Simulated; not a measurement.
**Ga2Hg: structure types compared**

Which of 2 starting structures gives the lowest energy for Ga2Hg? Each is relaxed alike.

Method: DFT PBE, scalar-relativistic, plane waves, PAW.

1 further run of the same task is left out (it didn't finish).

### Step 1. Starting point

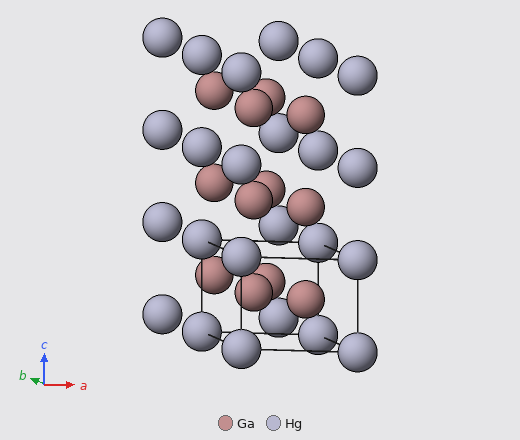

The starting structure, seen slightly off an axis (gallium pink, mercury light grey). 1×2×3 cells are drawn. Atoms on the faces are drawn again on the opposite ones.

Coordinates:

```xyz
3
Lattice="4.4053 0.0000 0.0000 -2.2026 3.8151 0.0000 0.0000 0.0000 3.4778" Properties=species:S:1:pos:R:3 pbc="T T T"
Ga    0.0000    2.5434    1.7389
Ga    2.2026    1.2717    1.7389
Hg    0.0000    0.0000    0.0000
```

This is candidate A: ThCu2 type (P6/mmm, No. 191).

### Step 2. Probe: one point at the start (candidate A)

input.yaml

```yaml
crystal:
  lattice:
    - [4.4052662686, 0.0, 0.0]
    - [-2.2026331342, 3.815072499, 0.0]
    - [0.0, 0.0, 3.4778421406]
  atoms:
    - { symbol: Ga, position: [0.3333333333, 0.6666666667, 0.5] }
    - { symbol: Ga, position: [0.6666666667, 0.3333333333, 0.5] }
    - { symbol: Hg, position: [0.0, 0.0, 0.0] }
basis:
  ecutwfc: 420
kpoints:
  mp_grid: { grid: [6, 6, 6] }
hamiltonian:
  xc: pbe
scf:
  occupations: { method: gaussian, width: 0.1 }
  lower_state_search: "off"
output:
  forces: true
  stress: true
  eigenvalues: true
```

On the command line:

```bash
dft run input.yaml --threads 1 --pin off --max-ram 2560MiB --backend cpu --events-out ev --progress --plain --runs-dir out
```

Output, shortened:

```text
Warning: RAYON_NUM_THREADS=1 ignored (pool sized by the plan → 1); use --threads N
[...]
Pseudopotentials: kind: paw
Pseudopotential: Ga, paw, valence charge 13, recommended cutoff 420 eV (normal), Ga.paw
Pseudopotential: Hg, paw, valence charge 20, recommended cutoff 420 eV (normal), Hg.paw
Functional definition: PBE
[...]
Crystal: 3 atoms, lattice volume = 58.450 Å³
Basis set: ecut = 420 eV, 1157 PW (Γ), exchange–correlation on 60×60×48 points (8 copies of the dense FFT grid, shifted against one another)
Bands: 28, of which v1, the nominal top of the filled ones, is band 23 counted from 1 (22 counted from 0)
Symmetry: 24 space group operations
Space group: P6/mmm (ITA 191), of the structure as read, at distance tolerance 3.9e-5 Å
[...]
SCF iter   6: F=-21379.005243 eV  HF=-21379.005242 eV  |F-HF|=5.06e-8  |Δ(HF+E_count)|=   1.13e-6  Δρ=1.23e-5  dr2=4.97e-8  ethr=2.17e-10  ⟨swp⟩=6.9  Hψ=3469  notcnv=0
[...]
SCF converged after 6 iterations
Free energy (F): -21379.005243 eV
[...]
E sigma→0 (E₀):  -21379.003013 eV
Entropy (-TS):   -0.004460 eV (-1.487 meV/atom)
Fermi energy:    12.683630 eV
[...]
--- Forces (eV/Å), atoms counted from 1 ---
  atom   1  Ga     0.00000000     0.00000000     0.00000000
  atom   2  Ga    -0.00000000    -0.00000000     0.00000000
  atom   3  Hg     0.00000000     0.00000000     0.00000000
[...]
--- Stress (GPa, compression-positive) ---
        7.079101       0.000000       0.000000
        0.000000       7.079101       0.000000
        0.000000       0.000000       7.855014
  P = ⅓ Tr σ = 7.3377 GPa (73.377 kbar)
--- Band table (eV; the first three rows and the last of 28) ---
[... band rows left out ...]
[...]
```

Run time: 2.5 s. Hardware: 1 thread of Intel Xeon Platinum 8488C (Sapphire Rapids), shared host; peak memory 0.38 GiB.

Read-out: pressure 7.3 GPa, largest force 0.00 eV/Å, gap on this mesh none (metal). With stress or forces this large, a rough relaxation on a coarse mesh goes ahead of the careful one.

### Step 3. Rough relaxation on the coarse mesh (candidate A)

Changes to input.yaml since step 2:

```diff
@@ -22 +22,6 @@
   eigenvalues: true
+relax:
+  adjacent_minimum: "off"
+  f_tol: 0.04
+  max_steps: 70
+  cell: { stress_tol: 0.4 }
```

On the command line:

```bash
dft run input.yaml --threads 1 --pin off --max-ram 2560MiB --backend cpu --events-out ev --progress --plain --runs-dir out
```

Output:

```text
Warning: RAYON_NUM_THREADS=1 ignored (pool sized by the plan → 1); use --threads N
Engine: dft, x86_64-unknown-linux-gnu
[... 4 set-up lines as earlier in the session ...]
  parameter kappa = 0.804
  parameter beta = 0.06672455060314922
  exchange = pbe_x(kappa = kappa, mu = beta*pi^2/3)
  correlation = pbe_c(beta = beta)
Crystal: 3 atoms, lattice volume = 58.450 Å³
Basis set: ecut = 420 eV, 1157 PW (Γ), exchange–correlation on 60×60×48 points (8 copies of the dense FFT grid, shifted against one another)
Bands: 28, of which v1, the nominal top of the filled ones, is band 23 counted from 1 (22 counted from 0)
[... 2 set-up lines as earlier in the session ...]
k-points: 28 of 216
Non-local potential: Ga, projectors of the file, l = 0: 2, l = 1: 2, l = 2: 3, l = 3: 1
Non-local potential: Hg, projectors of the file, l = 0: 3, l = 1: 2, l = 2: 2, l = 3: 1
PAW form: soft (Blöchl's): semilocal exchange-correlation on the pseudo side does not see the compensation charge
PAW one-centre angular grid: Ga, 590 points (default); XC on 64 Gauss nodes
PAW one-centre angular grid: Hg, 590 points (default); XC on 64 Gauss nodes
Initial density: superposition of atomic densities (neutral atoms: chi_scale 0, normalization atom), corrected by the library's trained network
Initial wavefunctions: pseudopotential atomic-orbital guess
Functional: x = pbe(κ = 0.804, μ = 0.2195149727645171), c = pbe(β = 0.06672455060314922)
SCF iter   1: F=—  HF=-21379.005785 eV  |F-HF|=—  |Δ(HF+E_count)|=         —  Δρ=2.65e-3  dr2=5.43e-3  ethr=1.77e-3  ⟨swp⟩=5.3  Hψ=2842  notcnv=0
preconditioner: auto → Resta (q_TF=auto, 2.622 Å⁻¹)  ε∞=5.1  [insulator: Δε(μ)=0.130 eV  Ē_g=14.737 eV  σ=0.100 eV  W_gap=0.61  n_scr=20 (ndim 8)  ℏωp=29.9 eV  f_vac=0.000  D(μ)=0.91/eV (n_scr^D=6)  ε∞_Penn≈5.1]
SCF iter   2: F=—  HF=-21379.005643 eV  |F-HF|=—  |Δ(HF+E_count)|=   1.42e-4  Δρ=1.47e-3  dr2=1.70e-3  ethr=1.18e-5  ⟨swp⟩=2.0  Hψ=1093  notcnv=0
SCF iter   3: F=—  HF=-21379.005259 eV  |F-HF|=—  |Δ(HF+E_count)|=   3.85e-4  Δρ=2.89e-4  dr2=1.12e-4  ethr=3.70e-6  ⟨swp⟩=2.0  Hψ=964  notcnv=0
SCF iter   4: F=—  HF=-21379.005237 eV  |F-HF|=—  |Δ(HF+E_count)|=   2.15e-5  Δρ=1.12e-4  dr2=6.61e-6  ethr=2.43e-7  ⟨swp⟩=2.0  Hψ=1014  notcnv=0
SCF iter   5: F=—  HF=-21379.005244 eV  |F-HF|=—  |Δ(HF+E_count)|=   6.62e-6  Δρ=5.27e-5  dr2=7.67e-7  ethr=1.44e-8  ⟨swp⟩=2.0  Hψ=1303  notcnv=0
SCF iter   6: F=-21379.005243 eV  HF=-21379.005242 eV  |F-HF|=5.06e-8  |Δ(HF+E_count)|=   1.12e-6  Δρ=1.23e-5  dr2=4.97e-8  ethr=2.17e-10  ⟨swp⟩=6.9  Hψ=3471  notcnv=0
SCF 1 converged in 6 iterations: F = -21379.005243 eV  dr2 = 4.97e-8
relax step   1: F+E_penalty+E_count = -21379.00524253 eV  Δ(F+E_penalty+E_count) = +0.000e0 eV  max|allowed force component| = 4.626e-17 eV/Å  Δτ_max = 0.0000 Å  P = +7.338 GPa  Ω = 58.450 Å³  (6 SCF iters, dr2 threshold 1.00e-7 eV, accepted)
Crystal: 3 atoms, lattice volume = 64.008 Å³
Basis set: ecut = 420 eV, 1267 PW (Γ), exchange–correlation on 60×60×48 points (8 copies of the dense FFT grid, shifted against one another)
Initial density: handed on by an earlier stage of this run
Initial wavefunctions: those handed on with the density
iter 1 solved again at ethr=8.62e-5 eV; its pass at ethr=3.10e-3 eV (dr2=3.97e-2 eV) is discarded
SCF iter   1: F=—  HF=-21379.172217 eV  |F-HF|=—  |Δ(HF+E_count)|=         —  Δρ=5.31e-3  dr2=3.99e-2  ethr=8.62e-5  ⟨swp⟩=1.2  Hψ=4624  notcnv=0
preconditioner: auto → Resta (q_TF=auto, 2.582 Å⁻¹)  ε∞=5.0  [insulator: Δε(μ)=0.278 eV  Ē_g=14.374 eV  σ=0.100 eV  W_gap=0.50  n_scr=20 (ndim 8)  ℏωp=28.6 eV  f_vac=0.000  D(μ)=1.41/eV (n_scr^D=8)  ε∞_Penn≈5.0]
SCF iter   2: F=—  HF=-21379.161401 eV  |F-HF|=—  |Δ(HF+E_count)|=   1.08e-2  Δρ=2.18e-3  dr2=6.86e-3  ethr=8.62e-5  ⟨swp⟩=2.0  Hψ=945  notcnv=0
preconditioner: auto → Kerker (q_TF=auto, 2.582 Å⁻¹)  [metal: Δε(μ)=0.006 eV  Ē_g=14.361 eV  σ=0.100 eV  W_gap=0.03  n_scr=20 (ndim 8)  ℏωp=28.6 eV  f_vac=0.000  D(μ)=1.30/eV (n_scr^D=8)]
SCF iter   3: F=—  HF=-21379.159457 eV  |F-HF|=—  |Δ(HF+E_count)|=   1.94e-3  Δρ=9.64e-4  dr2=7.08e-4  ethr=1.49e-5  ⟨swp⟩=2.0  Hψ=1065  notcnv=0
SCF iter   4: F=—  HF=-21379.159386 eV  |F-HF|=—  |Δ(HF+E_count)|=   7.13e-5  Δρ=4.57e-4  dr2=9.72e-5  ethr=1.54e-6  ⟨swp⟩=2.0  Hψ=1449  notcnv=0
SCF iter   5: F=—  HF=-21379.159254 eV  |F-HF|=—  |Δ(HF+E_count)|=   1.32e-4  Δρ=1.28e-4  dr2=1.09e-5  ethr=2.11e-7  ⟨swp⟩=2.1  Hψ=1360  notcnv=0
SCF iter   6: F=—  HF=-21379.159255 eV  |F-HF|=—  |Δ(HF+E_count)|=   1.73e-6  Δρ=4.49e-5  dr2=1.47e-6  ethr=2.38e-8  ⟨swp⟩=2.0  Hψ=1299  notcnv=0
SCF iter   7: F=-21379.159255 eV  HF=-21379.159255 eV  |F-HF|=7.45e-8  |Δ(HF+E_count)|=   3.98e-7  Δρ=1.46e-5  dr2=2.35e-7  ethr=6.52e-10  ⟨swp⟩=7.5  Hψ=3943  notcnv=0
SCF 2 converged in 7 iterations: F = -21379.159255 eV  dr2 = 2.35e-7
relax step   2: F+E_penalty+E_count = -21379.15925498 eV  Δ(F+E_penalty+E_count) = -1.540e-1 eV  max|allowed force component| = 3.392e-17 eV/Å  Δτ_max = 0.0000 Å  P = +1.870 GPa  Ω = 64.008 Å³  energy of the carried Pulay correction = -1.865e-3 eV  (7 SCF iters, dr2 threshold 3.00e-7 eV, accepted)
Crystal: 3 atoms, lattice volume = 66.205 Å³
Basis set: ecut = 420 eV, 1291 PW (Γ), exchange–correlation on 60×60×48 points (8 copies of the dense FFT grid, shifted against one another)
iter 1 solved again at ethr=1.09e-5 eV; its pass at ethr=3.10e-3 eV (dr2=5.03e-3 eV) is discarded
SCF iter   1: F=—  HF=-21379.177101 eV  |F-HF|=—  |Δ(HF+E_count)|=         —  Δρ=1.84e-3  dr2=5.05e-3  ethr=1.09e-5  ⟨swp⟩=2.0  Hψ=4554  notcnv=0
preconditioner: auto → Kerker (q_TF=auto, 2.568 Å⁻¹)  [metal: Δε(μ)=0.065 eV  Ē_g=14.228 eV  σ=0.100 eV  W_gap=0.35  n_scr=20 (ndim 8)  ℏωp=28.1 eV  f_vac=0.000  D(μ)=1.52/eV (n_scr^D=8)]
SCF iter   2: F=—  HF=-21379.176015 eV  |F-HF|=—  |Δ(HF+E_count)|=   1.09e-3  Δρ=1.03e-3  dr2=1.86e-3  ethr=1.09e-5  ⟨swp⟩=1.2  Hψ=800  notcnv=0
SCF iter   3: F=—  HF=-21379.175531 eV  |F-HF|=—  |Δ(HF+E_count)|=   4.84e-4  Δρ=4.43e-4  dr2=1.12e-4  ethr=4.04e-6  ⟨swp⟩=2.0  Hψ=1008  notcnv=0
SCF iter   4: F=—  HF=-21379.175537 eV  |F-HF|=—  |Δ(HF+E_count)|=   6.00e-6  Δρ=2.54e-4  dr2=3.37e-5  ethr=2.44e-7  ⟨swp⟩=2.0  Hψ=1400  notcnv=0
SCF iter   5: F=—  HF=-21379.175498 eV  |F-HF|=—  |Δ(HF+E_count)|=   3.94e-5  Δρ=9.55e-5  dr2=8.56e-6  ethr=7.32e-8  ⟨swp⟩=2.3  Hψ=1375  notcnv=0
SCF iter   6: F=—  HF=-21379.175497 eV  |F-HF|=—  |Δ(HF+E_count)|=   7.06e-7  Δρ=5.93e-5  dr2=2.90e-6  ethr=1.86e-8  ⟨swp⟩=2.0  Hψ=1398  notcnv=0
SCF iter   7: F=-21379.175496 eV  HF=-21379.175496 eV  |F-HF|=8.03e-8  |Δ(HF+E_count)|=   7.91e-7  Δρ=1.18e-5  dr2=1.54e-7  ethr=6.52e-10  ⟨swp⟩=4.3  Hψ=3551  notcnv=0
SCF 3 converged in 7 iterations: F = -21379.175496 eV  dr2 = 1.54e-7
relax step   3: F+E_penalty+E_count = -21379.17549608 eV  Δ(F+E_penalty+E_count) = -1.624e-2 eV  max|allowed force component| = 9.869e-17 eV/Å  Δτ_max = 0.0000 Å  P = +0.426 GPa  Ω = 66.205 Å³  energy of the carried Pulay correction = -2.560e-3 eV  (7 SCF iters, dr2 threshold 3.00e-7 eV, accepted)
Crystal: 3 atoms, lattice volume = 66.999 Å³
Basis set: ecut = 420 eV, 1303 PW (Γ), exchange–correlation on 60×60×48 points (8 copies of the dense FFT grid, shifted against one another)
iter 1 solved again at ethr=1.34e-6 eV; its pass at ethr=3.10e-3 eV (dr2=6.15e-4 eV) is discarded
SCF iter   1: F=—  HF=-21379.177196 eV  |F-HF|=—  |Δ(HF+E_count)|=         —  Δρ=6.31e-4  dr2=6.16e-4  ethr=1.34e-6  ⟨swp⟩=2.2  Hψ=4470  notcnv=0
preconditioner: auto → Kerker (q_TF=auto, 2.563 Å⁻¹)  [metal: Δε(μ)=0.092 eV  Ē_g=14.181 eV  σ=0.100 eV  W_gap=0.48  n_scr=20 (ndim 8)  ℏωp=28.0 eV  f_vac=0.000  D(μ)=1.53/eV (n_scr^D=8)]
SCF iter   2: F=—  HF=-21379.177074 eV  |F-HF|=—  |Δ(HF+E_count)|=   1.22e-4  Δρ=3.59e-4  dr2=2.32e-4  ethr=1.34e-6  ⟨swp⟩=1.1  Hψ=791  notcnv=0
SCF iter   3: F=—  HF=-21379.177016 eV  |F-HF|=—  |Δ(HF+E_count)|=   5.83e-5  Δρ=1.65e-4  dr2=1.56e-5  ethr=5.05e-7  ⟨swp⟩=2.0  Hψ=1007  notcnv=0
SCF iter   4: F=—  HF=-21379.177014 eV  |F-HF|=—  |Δ(HF+E_count)|=   1.59e-6  Δρ=7.09e-5  dr2=3.39e-6  ethr=3.39e-8  ⟨swp⟩=2.0  Hψ=1395  notcnv=0
SCF iter   5: F=—  HF=-21379.177012 eV  |F-HF|=—  |Δ(HF+E_count)|=   2.71e-6  Δρ=3.59e-5  dr2=1.26e-6  ethr=7.36e-9  ⟨swp⟩=2.9  Hψ=1644  notcnv=0
SCF iter   6: F=—  HF=-21379.177012 eV  |F-HF|=—  |Δ(HF+E_count)|=   1.76e-7  Δρ=2.09e-5  dr2=3.82e-7  ethr=2.75e-9  ⟨swp⟩=2.0  Hψ=1398  notcnv=0
SCF iter   7: F=-21379.177011 eV  HF=-21379.177011 eV  |F-HF|=8.88e-9  |Δ(HF+E_count)|=   1.02e-7  Δρ=3.78e-6  dr2=1.94e-8  ethr=6.52e-10  ⟨swp⟩=5.3  Hψ=3289  notcnv=0
SCF 4 converged in 7 iterations: F = -21379.177011 eV  dr2 = 1.94e-8
relax step   4: F+E_penalty+E_count = -21379.17701145 eV  Δ(F+E_penalty+E_count) = -1.515e-3 eV  max|allowed force component| = 4.318e-17 eV/Å  Δτ_max = 0.0000 Å  P = +0.002 GPa  Ω = 66.999 Å³  energy of the carried Pulay correction = -2.810e-3 eV  (7 SCF iters, dr2 threshold 3.00e-7 eV, accepted)
Basis set: ecut = 420 eV, 1303 PW (Γ), exchange–correlation on 64×64×54 points (8 copies of the dense FFT grid, shifted against one another)
Initial wavefunctions: pseudopotential atomic-orbital guess (no wavefunctions were taken with the density)
iter 1 solved again at ethr=7.83e-8 eV; its pass at ethr=3.10e-3 eV (dr2=3.60e-5 eV) is discarded
SCF iter   1: F=—  HF=-21379.170337 eV  |F-HF|=—  |Δ(HF+E_count)|=         —  Δρ=1.34e-3  dr2=3.22e-5  ethr=7.83e-8  ⟨swp⟩=3.0  Hψ=4896  notcnv=0
preconditioner: auto → Kerker (q_TF=auto, 2.563 Å⁻¹)  [metal: Δε(μ)=0.091 eV  Ē_g=14.181 eV  σ=0.100 eV  W_gap=0.47  n_scr=20 (ndim 8)  ℏωp=28.0 eV  f_vac=0.000  D(μ)=1.52/eV (n_scr^D=8)]
SCF iter   2: F=—  HF=-21379.177315 eV  |F-HF|=—  |Δ(HF+E_count)|=   6.98e-3  Δρ=6.84e-4  dr2=8.18e-6  ethr=7.00e-8  ⟨swp⟩=2.0  Hψ=1018  notcnv=0
SCF iter   3: F=—  HF=-21379.179618 eV  |F-HF|=—  |Δ(HF+E_count)|=   2.30e-3  Δρ=3.33e-5  dr2=8.37e-8  ethr=1.78e-8  ⟨swp⟩=2.0  Hψ=1027  notcnv=0
SCF iter   4: F=—  HF=-21379.179617 eV  |F-HF|=—  |Δ(HF+E_count)|=   7.50e-8  Δρ=9.51e-6  dr2=3.44e-8  ethr=1.82e-10  ⟨swp⟩=2.0  Hψ=1362  notcnv=0
SCF iter   5: F=—  HF=-21379.179617 eV  |F-HF|=—  |Δ(HF+E_count)|=   6.28e-9  Δρ=3.58e-6  dr2=8.07e-9  ethr=7.49e-11  ⟨swp⟩=2.0  Hψ=1079  notcnv=0
SCF iter   6: F=—  HF=-21379.179617 eV  |F-HF|=—  |Δ(HF+E_count)|=   4.25e-9  Δρ=1.34e-6  dr2=2.22e-9  ethr=4.17e-12  ⟨swp⟩=4.0  Hψ=2697  notcnv=0
SCF iter   7: F=-21379.179617 eV  HF=-21379.179617 eV  |F-HF|=8.00e-11  |Δ(HF+E_count)|=  6.18e-10  Δρ=5.47e-7  dr2=4.23e-10  ethr=4.17e-12  ⟨swp⟩=3.9  Hψ=2193  notcnv=0
SCF 5 converged in 7 iterations: F = -21379.179617 eV  dr2 = 4.23e-10
relax step   5: F+E_penalty+E_count = -21379.17961748 eV  Δ(F+E_penalty+E_count) = -2.606e-3 eV  max|allowed force component| = 2.776e-17 eV/Å  Δτ_max = 0.0000 Å  P = +0.016 GPa  Ω = 66.999 Å³  stress off target by 2.01e-1 GPa  SCF on the basis re-selected at this cell (its energy is not comparable with the rows above)  (7 SCF iters)
basis re-selected at this cell: Δ(F+E_penalty+E_count) = -2.606e-3 eV, ΔP = +0.014 GPa vs the last step (what re-selecting the basis moved, of the pressure what is left beyond the Pulay correction that the steps carried, after the strain that the cell walked since its last selection, with what the two solves' SCF thresholds leave and, on support functions, any second-order correction that the steps lacked; it is no measure of the basis error at this ecutwfc). The dense FFT grid was sized anew with the basis: this SCF ran on 32×32×27 points, the steps before it on 30×30×24, so part of this shift can come from that change (see relax.cell in the input reference). This SCF's stress stands 2.01e-1 GPa from its target on what of the cell is left free (relax.cell.stress_tol is 4.00e-1 GPa) and its largest allowed force component is 2.78e-17 eV/Å (relax.f_tol is 4.00e-2 eV/Å): within both
SCF converged after 7 iterations
Free energy (F): -21379.179617 eV
Harris-Foulkes:  -21379.179617 eV  (|F-HF|=8.00e-11)
Internal energy: -21379.171999 eV  (E = F + TS)
E sigma→0 (E₀):  -21379.175808 eV
Entropy (-TS):   -0.007619 eV (-2.540 meV/atom)
Fermi energy:    10.482649 eV
--- Per-component energies (eV) ---
  E_band       = -529.522281
  E_kinetic    = 832.678045
  E_local      = -6473.126223  (includes V_loc(G=0)·N_el)
  E_nonlocal   = 916.083403
  E_hartree    = 2913.023715
  E_xc         = -358.899945
  E_vxc        = -378.107910  (∫ρ·V_xc dr)
  E_paw        = -13915.396452  (= ΣΔE_a)
  E_vpaw       = -1253.098705  (= ΣTr[D̂ρ^β])
  E_aug_tail   = 0.000676  (compensation charges beyond the density's cutoff)
  E_ewald      = -5293.535218
  E_smearing   = -0.007619  (= −TS)
  E_closure    = 0.000000  (closes the sum)
  Σ components = -21379.179617   (vs F -21379.179617, Δ=0.00e0)
--- Forces (eV/Å), atoms counted from 1 ---
  atom   1  Ga     0.00000000     0.00000000     0.00000000
  atom   2  Ga     0.00000000     0.00000000     0.00000000
  atom   3  Hg    -0.00000000     0.00000000     0.00000000
  max |Σ_I F_I| component: 5.55e-17 eV/Å
--- Stress (GPa, compression-positive) ---
       -0.076995       0.000000       0.000000
        0.000000      -0.076995       0.000000
        0.000000       0.000000       0.201041
  P = ⅓ Tr σ = 0.0157 GPa (0.157 kbar)
--- Band table (eV; the first three rows and the last of 28) ---
  k-point 0: bands = ["-104.4231", "-52.8649", "-52.8619", "-52.8619", "-4.6708", "-4.5658", "-4.5658", "-4.5617", "-4.5617", "-4.4346", "-4.4346", "-4.4182", "-4.4170", "-4.4170", "0.4413", "3.4314", "3.5279", "3.5279", "3.7806", "3.7806", "9.7657", "10.0005", "10.8590", "10.8590", "11.3480", "11.9518", "11.9518", "16.5884"]
  k-point 1: bands = ["-104.4231", "-52.8654", "-52.8618", "-52.8618", "-4.6642", "-4.5713", "-4.5713", "-4.5610", "-4.5610", "-4.4352", "-4.4352", "-4.4185", "-4.4185", "-4.4097", "0.7240", "3.5162", "3.5638", "3.5638", "3.7115", "3.7115", "8.2589", "9.9940", "10.9055", "10.9055", "12.2810", "12.3923", "12.3923", "17.1493"]
  k-point 2: bands = ["-104.4231", "-52.8663", "-52.8618", "-52.8618", "-4.6513", "-4.5816", "-4.5816", "-4.5604", "-4.5604", "-4.4363", "-4.4363", "-4.4215", "-4.4215", "-4.3928", "1.5038", "3.5810", "3.5810", "3.6366", "3.6366", "3.6407", "6.1215", "10.6091", "11.0086", "11.0086", "13.2888", "13.6259", "13.6259", "15.1035"]
  k-point 27: bands = ["-104.4231", "-52.8668", "-52.8618", "-52.8618", "-4.7299", "-4.6212", "-4.6208", "-4.6208", "-4.5082", "-4.5082", "-4.3959", "-4.3768", "-4.3768", "-4.2352", "2.8173", "2.8173", "3.6618", "3.6618", "3.9587", "5.9800", "5.9800", "7.3986", "7.5175", "9.0978", "9.0978", "15.9641", "16.3329", "16.3329"]
--- Relaxed structure (4 steps of the walk, 4 accepted, 1 SCFs on fresh bases) ---
  F+E_penalty+E_count = -21379.17961748 eV   max|allowed force component| = 2.776e-17 eV/Å   (the final SCF, on the basis selected at the relaxed cell)
  cell:  # Å, volume = 66.9989 Å³
    - [4.53515669923222, -5.943724066480633e-11, 0.0]
    - [-2.2675783495646358, 3.927560911708004, 0.0]
    - [0.0, 0.0, 3.7614229214709827]
  atoms:
    - { symbol: Ga, position: [0.3333333333333332, 0.6666666666666665, 0.4999999999999999] }
    - { symbol: Ga, position: [0.6666666666666664, 0.33333333333333326, 0.4999999999999999] }
    - { symbol: Hg, position: [1.8147585887512543e-34, 1.030676866789429e-34, 0.0] }
```

Wall time 13 s (1 thread of Intel Xeon Platinum 8488C (Sapphire Rapids), shared host); peak memory 0.41 GiB.

Step by step:

| step | E - E(step 1) (eV/cell) | largest force component (eV/Å) | pressure (GPa) | volume (Å³) |
| --- | --- | --- | --- | --- |
| 1 | 0.0000 | 0.0000 | 7.34 | 58.45 |
| 2 | -0.1540 | 0.0000 | 1.87 | 64.01 |
| 3 | -0.1703 | 0.0000 | 0.43 | 66.20 |
| 4 | -0.1718 | 0.0000 | 0.00 | 67.00 |
| 5 | -0.1744 | 0.0000 | 0.02 | 67.00 |

Step 1 is the start. Step 5 repeats the geometry before it on a plane-wave basis chosen anew for that cell, so its energy need not be comparable with the rows above.

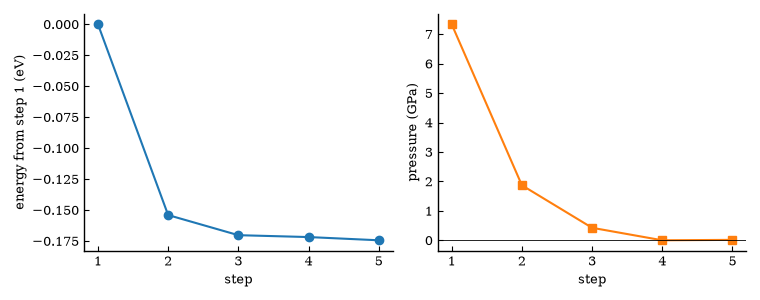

Energy and pressure along the relaxation.

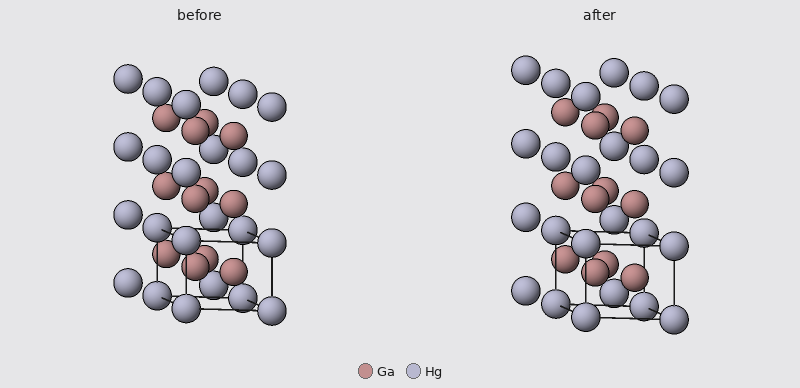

The structure before (left) and after (right) the relaxation, drawn at the same scale.

|  | before | after | change |
| --- | --- | --- | --- |
| a (Å) | 4.405 | 4.535 | +2.9 % |
| b (Å) | 4.405 | 4.535 | +2.9 % |
| c (Å) | 3.478 | 3.761 | +8.2 % |
| volume (Å³/atom) | 19.48 | 22.33 | +14.6 % |
| shortest distance (Å) | 2.543 | 2.618 | +2.9 % |
| space group (0.01 Å) | P6/mmm | P6/mmm | same |

Forces and stress were held to the start's 24 operations: a distortion of lower symmetry was not tested.

(Part 1 of 4 ends here.)
